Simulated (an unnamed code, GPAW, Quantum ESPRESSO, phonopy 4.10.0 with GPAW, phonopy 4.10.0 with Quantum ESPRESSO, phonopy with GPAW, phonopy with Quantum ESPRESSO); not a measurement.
**KCd (Pm-3m): converging finite-displacement phonons**

Which setting is enough for the force constants of KCd (Pm-3m)?

Method: DFT LDA, plane waves, GBRV ultrasoft pseudopotentials (first level), in Quantum ESPRESSO 7.5.

The structure was built from a prototype and need not be the compound's stable phase.

**1. Starting point**

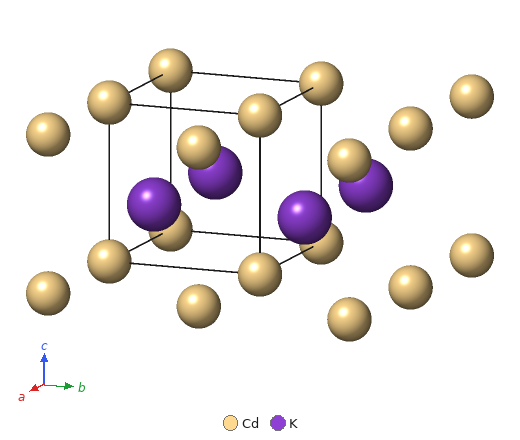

Start, viewed slightly off an axis; cadmium orange, potassium purple. 2×2×1 cells are drawn. Some periodic images of atoms are drawn too.

**2. A first look**

A cheap run with smearing and empty bands tells whether the crystal has a gap, which sets the smearing width and the k meshes later on.

This step: DFT PBEsol, scalar-relativistic, plane waves, PAW; PAW set soft_1 (unnamed code).

File input.yaml:

```yaml
crystal:
  lattice:
    - [4.46975604, 0.0, 0.0]
    - [0.0, 4.46975604, 0.0]
    - [0.0, 0.0, 4.46975604]
  atoms:
    - { symbol: Cd, position: [0.0, 0.0, 0.0] }
    - { symbol: K, position: [0.5, 0.5, 0.5] }
kpoints:
  mp_grid: { grid: [4, 4, 4] }
hamiltonian:
  xc: pbesol
  pseudopotentials: { kind: paw, paw: { folder: soft_1 }, xc_functional: pbe }
scf:
  occupations: { method: gaussian, width: 0.1 }
output:
  forces: true
  stress: true
  eigenvalues: true
```

The run is started by

```console
dft run input.yaml --threads 4 --pin off --max-ram 9216MiB --backend cpu --events-out ev --progress --plain --runs-dir out
```

Numbers of over 12 decimals in the logs are rounded to 6 here.

Output:

```text
Engine: dft, x86_64-unknown-linux-gnu
Pseudopotentials: kind: paw
Pseudopotential: Cd, paw, valence charge 20, recommended cutoff 420 eV (normal), soft_1/Cd.paw
Pseudopotential: K, paw, valence charge 9, recommended cutoff 420 eV (normal), soft_1/K.paw
Functional definition: PBEsol
  exchange = pbesol_x
  correlation = pbesol_c
Crystal: 2 atoms, lattice volume = 89.300 Å³
Basis set: ecut = 420 eV, 1743 PW (Γ), exchange–correlation on 60×60×60 points (8 copies of the dense FFT grid, shifted against one another)
Bands: 19, of which v1, the nominal top of the filled ones, is band 15 counted from 1 (14 counted from 0)
Symmetry: 48 space group operations
Space group: Pm-3m (ITA 221), of the structure as read, at distance tolerance 4.5e-5 Å
k-points: 10 of 64
Non-local potential: Cd, projectors of the file, l = 0: 3, l = 1: 2, l = 2: 2, l = 3: 1
Non-local potential: K, projectors of the file, l = 0: 3, l = 1: 2, l = 2: 2
[...]
E_ewald      = -2663.334077
  E_core_change = 0.449846  (= ΣΔE_core)
  E_smearing   = -0.008223  (= −TS)
  E_closure    = -0.000000  (closes the sum)
  Σ components = -9699.958081   (vs F -9699.958081, Δ=0.00e0)
--- Forces (eV/Å), atoms counted from 1 ---
  atom   1  Cd    -0.00000000     0.00000000     0.00000000
  atom   2  K      0.00000000    -0.00000000     0.00000000
  max |Σ_I F_I| component: 2.95e-29 eV/Å
--- Stress (GPa, compression-positive) ---
       -1.543135      -0.000000       0.000000
        0.000000      -1.543135       0.000000
        0.000000       0.000000      -1.543135
  P = ⅓ Tr σ = -1.5431 GPa (-15.431 kbar)
--- Band table (eV; the first three rows and the last of 10) ---
  k-point 0: bands = [... 11 lower, -4.0345, -4.0345, 0.0227, 7.7341, 7.7341, 7.8850, 7.8850, 7.8850]
  k-point 1: bands = [... 11 lower, -4.0426, -4.0332, 0.4708, 5.0596, 7.8545, 7.8545, 8.0148, 9.0880]
  k-point 2: bands = [... 11 lower, -4.0319, -4.0272, 1.2325, 3.3955, 7.8031, 7.8031, 8.4223, 10.5759]
  k-point 9: bands = [... 11 lower, -3.9877, -3.9877, 3.0412, 5.1073, 5.1073, 5.1073, 8.4805, 8.4805]
[key lines of the parts left out:]
SCF converged after 7 iterations
Free energy (F): -9699.958081 eV
Fermi energy:    4.841094 eV
```

Run time: 0.24 s. Hardware: 4 threads of AMD EPYC 9B45 (Zen 5), shared host; peak memory 0.39 GiB.

Numbers from this step:

* pressure: -1.543 GPa
* volume per atom: 44.65 Å³
* gap on the k-mesh: 0 eV

No gap opens on this mesh, so smearing is kept; the start stands at -1.5 GPa.

**3. Relaxing the cell, Quantum ESPRESSO LDA**

A level has its own equilibrium cell, which is sought here; levels that aren't relaxed below take the first one's cell. Plane waves with GBRV ultrasoft potentials: the basis doesn't move with the atoms and converges with the cutoff.

This step: DFT LDA, plane waves, GBRV ultrasoft pseudopotentials (Quantum ESPRESSO 7.5).

File relax.py:

```python
import os
import numpy as np
from ase.io import read, write
from ase.calculators.espresso import Espresso, EspressoProfile
from ase.constraints import FixSymmetry
from ase.optimize import BFGS
from ase.filters import FrechetCellFilter

def calculator(label):
    return Espresso(profile=EspressoProfile(command='mpirun -n 4 pw.x -nk 4', pseudo_dir=os.path.abspath('pseudo')), directory=label,
                    pseudopotentials={'Cd': 'Cd.upf', 'K': 'K.upf'}, kpts=(10, 10, 10),
                    input_data=dict(ecutwfc=54.0, ecutrho=324.0, occupations='smearing', smearing='fd', degauss=0.00735, conv_thr=1e-10,
                                    mixing_beta=0.7, electron_maxstep=200, tprnfor=True, tstress=True))

atoms = read('POSCAR')
atoms.set_constraint(FixSymmetry(atoms, symprec=1e-3))
atoms.calc = calculator('relax')
opt = BFGS(FrechetCellFilter(atoms), trajectory='relax.traj')
if not opt.run(fmax=0.002, steps=80):
    raise RuntimeError('relaxation not converged')
print('cell', atoms.cell.cellpar().round(4), 'volume per atom', round(atoms.get_volume() / len(atoms), 4))
```

File POSCAR:

```
Cd K 
 1.0000000000000000
     4.4697560400000000    0.0000000000000000    0.0000000000000000
     0.0000000000000000    4.4697560400000000    0.0000000000000000
     0.0000000000000000    0.0000000000000000    4.4697560400000000
 Cd  K  
   1   1
Direct
  0.0000000000000000  0.0000000000000000  0.0000000000000000
  0.5000000000000000  0.5000000000000000  0.5000000000000000
```

The run is started by

```console
python relax.py
```

Output:

```text
[clock times left out]
Step          Energy          fmax
BFGS:    0    -2332.854184        0.686023
BFGS:    1    -2332.870781        0.666397
BFGS:    2    -2333.036893        0.019662
BFGS:    3    -2333.035088        0.009371
BFGS:    4    -2333.035727        0.000268
cell [ 4.0164  4.0164  4.0164 90.     90.     90.    ] volume per atom 32.3941
```

Relaxation path:

```csv
step,energy less that of the first step (eV),volume (Å³)
1,0.0000,89.30
2,-0.0166,88.00
3,-0.1827,65.19
4,-0.1809,64.60
5,-0.1815,64.79
```

```csv
"conventional cell, symmetrised",before,after,change
a (Å),4.470,4.016,-10.1 %
b (Å),4.470,4.016,-10.1 %
c (Å),4.470,4.016,-10.1 %
volume (Å³/atom),44.65,32.39,-27.4 %
```

Final coordinates:

```
CELL_PARAMETERS angstrom
4.01635 0.00000 0.00000
0.00000 4.01635 0.00000
0.00000 0.00000 4.01635
ATOMIC_POSITIONS crystal
Cd 0.00000 0.00000 0.00000
K 0.50000 0.50000 0.50000
```

Numbers from this step:

```yaml
volume_per_atom: 32.39 Å³
```

The cutoff is raised for this step, since the stress converges more slowly than the forces and a low one would shrink the cell.

**4. Displaced cells, Quantum ESPRESSO LDA (own cell)**

At the zone centre all cells move alike, so single atoms of the unit cell are moved, by 0.02 Å along the few directions that symmetry leaves unlike. A plane-wave run of another program serves as the yardstick of the series.

File forces.py:

```python
import os
import numpy as np
from ase.io import read, write
from ase.calculators.espresso import Espresso, EspressoProfile
from glob import glob

def calculator(label):
    return Espresso(profile=EspressoProfile(command='mpirun -n 4 pw.x -nk 4', pseudo_dir=os.path.abspath('pseudo')), directory=label,
                    pseudopotentials={'Cd': 'Cd.upf', 'K': 'K.upf'}, kpts=(10, 10, 10),
                    input_data=dict(ecutwfc=40.0, ecutrho=240.0, occupations='smearing', smearing='fd', degauss=0.00735, conv_thr=1e-10,
                                    mixing_beta=0.7, electron_maxstep=200, tprnfor=True, tstress=False))

forces = []
for name in sorted(glob('POSCAR-*')):
    atoms = read(name, format='vasp')
    atoms.calc = calculator(name.replace('POSCAR', 'disp'))
    forces.append(atoms.get_forces())
    print(name, 'energy', round(atoms.get_potential_energy(), 6), 'eV  largest force', round(float(abs(forces[-1]).max()), 5), 'eV/A', flush=True)
np.save('forces.npy', np.array(forces))
```

File POSCAR:

```
Cd K 
 1.0000000000000000
     4.0163548999999987    0.0000000000000000    0.0000000000000000
     0.0000000000000000    4.0163548999999987    0.0000000000000000
     0.0000000000000000    0.0000000000000000    4.0163548999999987
 Cd  K  
   1   1
Direct
  0.0000000000000000  0.0000000000000000  0.0000000000000000
  0.5000000000000000  0.5000000000000000  0.5000000000000000
```

File displace.py:

```python
import phonopy
from phonopy.interface.calculator import read_crystal_structure, write_supercells_with_displacements

cell, info = read_crystal_structure('POSCAR', interface_mode='vasp')
ph = phonopy.Phonopy(cell, supercell_matrix=[1, 1, 1], primitive_matrix='P')
ph.generate_displacements(distance=0.02)
write_supercells_with_displacements('vasp', ph.supercell, ph.supercells_with_displacements)
ph.save('phonopy_disp.yaml')
print(len(ph.supercells_with_displacements), 'displaced supercells of', len(ph.supercell), 'atoms')
```

The run is started by

```console
python displace.py
python forces.py
```

Output:

```text
POSCAR-001 energy -2332.97285 eV  largest force 0.02775 eV/A
POSCAR-002 energy -2332.972845 eV  largest force 0.02771 eV/A
```

The largest force component is 0.028 eV/Å. The forces are taken at 40 Ry, well under the cutoff of the relaxation, so they carry a larger basis error.

**5. From forces to phonons, Quantum ESPRESSO LDA (own cell)**

Forces over shifts give the constants, symmetry fills in the rest, and the drift of the forces is removed so that the acoustic modes vanish at Γ.

File phonons.py:

```python
import numpy as np
import phonopy

ph = phonopy.load('phonopy_disp.yaml', produce_fc=False, is_nac=False)
f = np.load('forces.npy')
ph.forces = f - f.mean(axis=1, keepdims=True)
ph.produce_force_constants()
ph.symmetrize_force_constants()
ph.run_qpoints([[0, 0, 0]])
print('THz', np.round(ph.qpoints.frequencies[0], 3))
ph.set_irreps([0, 0, 0], degeneracy_tolerance=0.05)
ph.show_irreps()
```

The run is started by

```console
python phonons.py
```

Output:

```text
THz [0.    0.    0.    3.418 3.418 3.418]

-------------------------------
  Irreducible representations
-------------------------------
q-point: [0. 0. 0.]
Point group: m-3m
Point group at q-point: m-3m

Original rotation matrices:

     1         2         3         4         5         6
 --------  --------  --------  --------  --------  --------
  1  0  0  -1  0  0   0 -1  0   0  1  0  -1  0  0   1  0  0
  0  1  0   0 -1  0   1  0  0  -1  0  0   0 -1  0   0  1  0
  0  0  1   0  0 -1   0  0  1   0  0 -1   0  0  1   0  0 -1

     7         8         9        10        11        12
 --------  --------  --------  --------  --------  --------
  0  1  0   0 -1  0   1  0  0  -1  0  0   0 -1  0   0  1  0
 -1  0  0   1  0  0   0 -1  0   0  1  0  -1  0  0   1  0  0
  0  0  1   0  0 -1   0  0 -1   0  0  1   0  0 -1   0  0  1

    13        14        15        16        17        18
 --------  --------  --------  --------  --------  --------
 -1  0  0   1  0  0   0  1  0   0 -1  0   0  0  1   0  0 -1
  0  1  0   0 -1  0   1  0  0  -1  0  0   1  0  0  -1  0  0
  0  0 -1   0  0  1   0  0 -1   0  0  1   0  1  0   0 -1  0

    19        20        21        22        23        24
 --------  --------  --------  --------  --------  --------
  0  0  1   0  0 -1   0  0  1   0  0 -1   0  0  1   0  0 -1
  0 -1  0   0  1  0  -1  0  0   1  0  0   0  1  0   0 -1  0
  1  0  0  -1  0  0   0 -1  0   0  1  0  -1  0  0   1  0  0

    25        26        27        28        29        30
 --------  --------  --------  --------  --------  --------
  0  0 -1   0  0  1   0  0 -1   0  0  1   0  0 -1   0  0  1
  1  0  0  -1  0  0   0 -1  0   0  1  0  -1  0  0   1  0  0
  0 -1  0   0  1  0  -1  0  0   1  0  0   0  1  0   0 -1  0

    31        32        33        34        35        36
 --------  --------  --------  --------  --------  --------
  0  0 -1   0  0  1   0  1  0   0 -1  0   1  0  0  -1  0  0
[...]
37        38        39        40        41        42
 --------  --------  --------  --------  --------  --------
[...]
43        44        45        46        47        48
 --------  --------  --------  --------  --------  --------
[...]
Transformation matrix:

 1.000  0.000  0.000
 0.000  1.000  0.000
 0.000  0.000  1.000

Rotation matrices after transformation matrix:

     E         i        C4        S4       C4^2       sgh
 --------  --------  --------  --------  --------  --------
[...]
C4        S4       C4^2       sgh       C2        sgd
 --------  --------  --------  --------  --------  --------
[...]
C4^2       sgh       C2        sgd       C3        S6
 --------  --------  --------  --------  --------  --------
[...]
C2        sgd       C3        S6        C4        S4
 --------  --------  --------  --------  --------  --------
[...]
C3        S6        C2        sgd       C3        S6
 --------  --------  --------  --------  --------  --------
[...]
C4        S4        C3        S6        C4        S4
 --------  --------  --------  --------  --------  --------
[...]
0  1  0   0 -1  0   0  0  1   0  0 -1   0  0  1   0  0 -1
  1  0  0  -1  0  0   1  0  0  -1  0  0   0 -1  0   0  1  0

    C3        S6        C2        sgd       C3        S6
 --------  --------  --------  --------  --------  --------
  0 -1  0   0  1  0  -1  0  0   1  0  0   0 -1  0   0  1  0
  0  0  1   0  0 -1   0  0  1   0  0 -1   0  0 -1   0  0  1
 -1  0  0   1  0  0   0  1  0   0 -1  0   1  0  0  -1  0  0

    C2        sgd       C3        S6        C4        S4
 --------  --------  --------  --------  --------  --------
 -1  0  0   1  0  0   0  1  0   0 -1  0   1  0  0  -1  0  0
  0  0 -1   0  0  1   0  0 -1   0  0  1   0  0 -1   0  0  1
  0 -1  0   0  1  0  -1  0  0   1  0  0   0  1  0   0 -1  0

Character table:

  1 (   0.000): T1u
    ( 3,   0.0) ( 3, 180.0) ( 1,   0.0) ( 1, 180.0) ( 1, 180.0) ( 1,   0.0)
    ( 1,   0.0) ( 1, 180.0) ( 1, 180.0) ( 1,   0.0) ( 1, 180.0) ( 1,   0.0)
    ( 1, 180.0) ( 1,   0.0) ( 1, 180.0) ( 1,   0.0) ( 0,   0.0) ( 0,   0.0)
    ( 1, 180.0) ( 1,   0.0) ( 0,   0.0) ( 0,   0.0) ( 1,   0.0) ( 1, 180.0)
    ( 0,   0.0) ( 0,   0.0) ( 1, 180.0) ( 1,   0.0) ( 0,   0.0) ( 0,   0.0)
    ( 1,   0.0) ( 1, 180.0) ( 0,   0.0) ( 0,   0.0) ( 1,   0.0) ( 1, 180.0)
    ( 0,   0.0) ( 0,   0.0) ( 1, 180.0) ( 1,   0.0) ( 0,   0.0) ( 0,   0.0)
    ( 1, 180.0) ( 1,   0.0) ( 0,   0.0) ( 0,   0.0) ( 1,   0.0) ( 1, 180.0)

  4 (   3.418): T1u
    ( 3,   0.0) ( 3, 180.0) ( 1,   0.0) ( 1, 180.0) ( 1, 180.0) ( 1,   0.0)
    ( 1,   0.0) ( 1, 180.0) ( 1, 180.0) ( 1,   0.0) ( 1, 180.0) ( 1,   0.0)
    ( 1, 180.0) ( 1,   0.0) ( 1, 180.0) ( 1,   0.0) ( 0,   0.0) ( 0,   0.0)
    ( 1, 180.0) ( 1,   0.0) ( 0,   0.0) ( 0,   0.0) ( 1,   0.0) ( 1, 180.0)
    ( 0,   0.0) ( 0,   0.0) ( 1, 180.0) ( 1,   0.0) ( 0,   0.0) ( 0,   0.0)
    ( 1,   0.0) ( 1, 180.0) ( 0,   0.0) ( 0,   0.0) ( 1,   0.0) ( 1, 180.0)
    ( 0,   0.0) ( 0,   0.0) ( 1, 180.0) ( 1,   0.0) ( 0,   0.0) ( 0,   0.0)
    ( 1, 180.0) ( 1,   0.0) ( 0,   0.0) ( 0,   0.0) ( 1,   0.0) ( 1, 180.0)
```

Worked out from the results:

| Quantity | Value |
| --- | --- |
| highest optical zone-centre mode (no LO-TO term) | 114.0 cm⁻¹ |
| lowest optical zone-centre mode | 114.0 cm⁻¹ |

No LO-TO term; unit eigenvectors of the mass-weighted matrix. Modes at Γ, with each element's share of the kinetic energy:

```csv
mode,frequency (cm⁻¹),symmetry,Cd %,K %
1,0.0,T1u,74,26
2,0.0,T1u,74,26
3,0.0,T1u,74,26
4,114.0,T1u,26,74
5,114.0,T1u,26,74
6,114.0,T1u,26,74
```

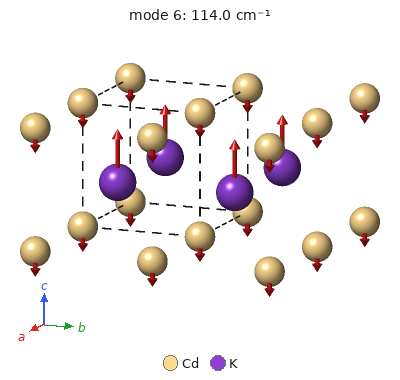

Displacement patterns of mode 6 at Γ; arrows are exaggerated. 2×2×1 cells are drawn. Some periodic images of atoms are drawn too.

The lowest optical mode at Γ lies at 114 cm⁻¹.

**6. Displaced cells, k mesh 13×13×13**

Forces are sums over the zone, so the k mesh is scanned at a fixed cell. Plane waves don't move with the atoms and converge with the cutoff; the PAW setups add fixed atomic parts.

This step: DFT LDA, scalar-relativistic, plane waves, GPAW PAW setups (GPAW 26.7.0).

File forces.py:

```python
import os
import numpy as np
from ase.io import read, write
from gpaw import GPAW, PW, FermiDirac
from glob import glob
from ase.parallel import parprint, world

def calculator(label):
    return GPAW(mode=PW(500), xc='LDA', kpts={'size': (13, 13, 13), 'gamma': True}, occupations=FermiDirac(0.1),
                convergence={'forces': 1e-4, 'density': 1e-7}, maxiter=200, txt=label + '.txt')

forces = []
for name in sorted(glob('POSCAR-*')):
    atoms = read(name, format='vasp')
    atoms.calc = calculator(name.replace('POSCAR', 'disp'))
    forces.append(atoms.get_forces())
    parprint(name, 'energy', round(atoms.get_potential_energy(), 6), 'eV  largest force', round(float(abs(forces[-1]).max()), 5), 'eV/A', flush=True)
if world.rank == 0:
    np.save('forces.npy', np.array(forces))
```

POSCAR is that of step 4.

displace.py is that of step 4.

The run is started by

```console
python displace.py
mpirun -n 4 gpaw python forces.py
```

Output:

```text
POSCAR-001 energy -2.878028 eV  largest force 0.02754 eV/A
POSCAR-002 energy -2.878028 eV  largest force 0.02754 eV/A
```

The largest force component is 0.028 eV/Å.

**7. From forces to phonons, k mesh 13×13×13**

phonons.py is that of step 5.

The run is started by

```console
python phonons.py
```

Output:

```text
THz [0.    0.    0.    3.405 3.405 3.405]

-------------------------------
  Irreducible representations
-------------------------------
q-point: [0. 0. 0.]
Point group: m-3m
Point group at q-point: m-3m

Original rotation matrices:

     1         2         3         4         5         6
 --------  --------  --------  --------  --------  --------
  1  0  0  -1  0  0   0 -1  0   0  1  0  -1  0  0   1  0  0
  0  1  0   0 -1  0   1  0  0  -1  0  0   0 -1  0   0  1  0
  0  0  1   0  0 -1   0  0  1   0  0 -1   0  0  1   0  0 -1

     7         8         9        10        11        12
 --------  --------  --------  --------  --------  --------
[...]
13        14        15        16        17        18
 --------  --------  --------  --------  --------  --------
[...]
37        38        39        40        41        42
[...]
43        44        45        46        47        48
[...]
Transformation matrix:

 1.000  0.000  0.000
 0.000  1.000  0.000
 0.000  0.000  1.000

Rotation matrices after transformation matrix:

[...]
C4        S4       C4^2       sgh       C2        sgd
[...]
C4^2       sgh       C2        sgd       C3        S6
[...]
C2        sgd       C3        S6        C4        S4
[...]
C3        S6        C2        sgd       C3        S6
[...]
C4        S4        C3        S6        C4        S4
[...]
C3        S6        C2        sgd       C3        S6
 --------  --------  --------  --------  --------  --------
[...]
C2        sgd       C3        S6        C4        S4
 --------  --------  --------  --------  --------  --------
[...]
0  0 -1   0  0  1   0  0 -1   0  0  1   0  0 -1   0  0  1
  0 -1  0   0  1  0  -1  0  0   1  0  0   0  1  0   0 -1  0

Character table:

  1 (  -0.000): T1u
    ( 3,   0.0) ( 3, 180.0) ( 1,   0.0) ( 1, 180.0) ( 1, 180.0) ( 1,   0.0)
    ( 1,   0.0) ( 1, 180.0) ( 1, 180.0) ( 1,   0.0) ( 1, 180.0) ( 1,   0.0)
    ( 1, 180.0) ( 1,   0.0) ( 1, 180.0) ( 1,   0.0) ( 0,   0.0) ( 0,   0.0)
[...]
4 (   3.405): T1u
[...]
( 0,   0.0) ( 0,   0.0) ( 1, 180.0) ( 1,   0.0) ( 0,   0.0) ( 0,   0.0)
    ( 1, 180.0) ( 1,   0.0) ( 0,   0.0) ( 0,   0.0) ( 1,   0.0) ( 1, 180.0)
```

The highest optical mode goes from 114.0 cm⁻¹ in the first run to 113.6 cm⁻¹ in the same cell.

**8. Side by side: Quantum ESPRESSO LDA GBRV ultrasoft 40 (own cell) and GPAW LDA 500, k 13x13x13**

Modes are matched by rank at each shared wavevector, so modes of unlike symmetry can be paired where their order differs.

Worked out from the results:

| Property | Result |
| --- | --- |
| root-mean-square difference | 0.43 cm⁻¹ |
| largest difference | 0.43 cm⁻¹ |

Mode numbers are those of the first run; the acoustic modes at Γ are left out. Frequencies side by side, by row:

```csv
q (reciprocal lattice),mode,Quantum ESPRESSO LDA GBRV ultrasoft 40 (own cell) (cm⁻¹),"GPAW LDA 500, k 13x13x13 (cm⁻¹)"
0 0 0,4,114,113.6
0 0 0,5,114,113.6
0 0 0,6,114,113.6
```

The largest difference on the solved modes is 0.43 cm⁻¹, 0.38 % of the first level's highest frequency.

**9. Forces on displaced atoms, k mesh 3×3×3**

forces.py, as its differences from that of step 6:

```diff
@@ -8,3 +8,3 @@
 def calculator(label):
-    return GPAW(mode=PW(500), xc='LDA', kpts={'size': (13, 13, 13), 'gamma': True}, occupations=FermiDirac(0.1),
+    return GPAW(mode=PW(500), xc='LDA', kpts={'size': (3, 3, 3), 'gamma': True}, occupations=FermiDirac(0.1),
                 convergence={'forces': 1e-4, 'density': 1e-7}, maxiter=200, txt=label + '.txt')
```

POSCAR is that of step 6.

displace.py is that of step 6.

The run is started by

```console
python displace.py
mpirun -n 4 gpaw python forces.py
```

Output:

```text
POSCAR-001 energy -2.555467 eV  largest force 0.02664 eV/A
POSCAR-002 energy -2.555467 eV  largest force 0.02664 eV/A
```

The largest force component is 0.027 eV/Å.

[end of part 1 of 2]

[Host names and launcher messages were left out of these logs when they were recorded.]

[Logs are printed without paths, hosts, clocks, repeated set-up lines and the standing remarks that a program may print on its own settings, such as how far it seeks lower states.]

[Hosts, paths, dates, database ids (printed as entryN), source tags and the programs' standing remarks are cut or masked in the printed files.]
